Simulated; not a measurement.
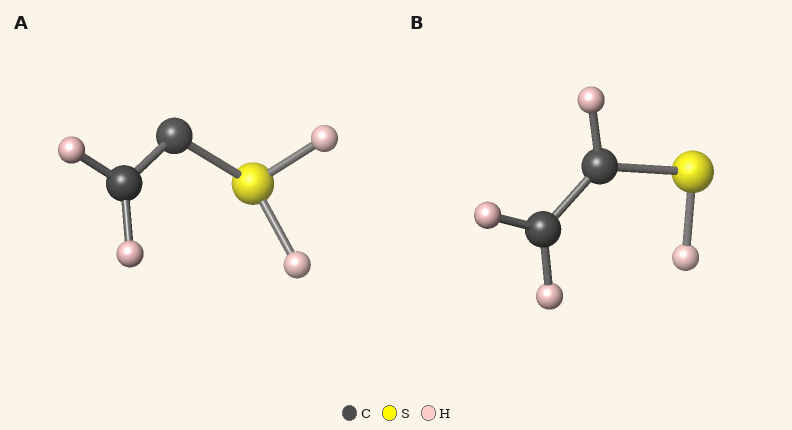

2 stationary structures of one formula. Geometries: PBE-D4/def2-SVP. Electronic energies: PBE-D4/def2-SVP, without zero-point energy. No frequency run is at hand to confirm each as a minimum. Each is one conformer, not always the lowest.

Rank them by energy, lowest first.

Answer. B is lowest (Cs); A lies 71.4 kcal/mol above it (C1).

Time and hardware: of two timed runs behind this (inputs of 7 atoms), the shorter needed 16 s of wall time and the longer 17 s, on 2 threads of AMD EPYC 9R14. The hosts were shared, and the program was a development build.
